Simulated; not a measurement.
# States layer by layer in 16 layers of SrO(110)

The density of states of 16 layers of SrO(110), projected onto the atoms of each layer (PBEsol, 8 × 6 k-points in the plane). Symbols along the top name the layers, the dashed line is the valence edge. The brightest or darkest 1 % of values share one colour.

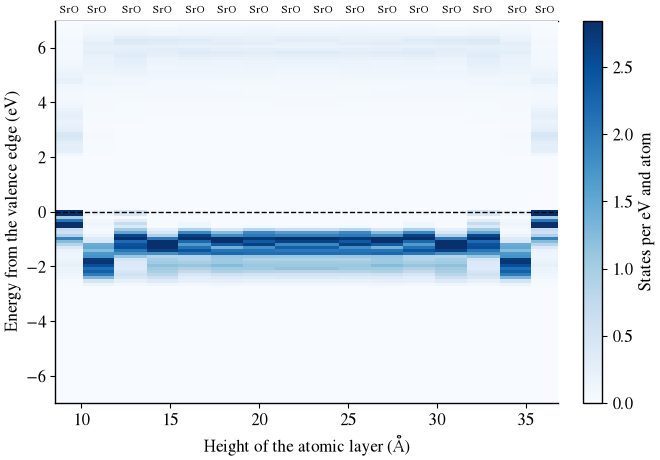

On this mesh of k-points the gap is 2.00 eV, and no layer has states in it.

Unless a measurement is named, the values are calculated.

Cost of the run (SCF and DOS, PBEsol, SrO, 32 atoms, k-mesh 8×6×1, cutoff 420 eV): 3.2 min of wall time on 4 threads of Arm Neoverse V1, shared host.
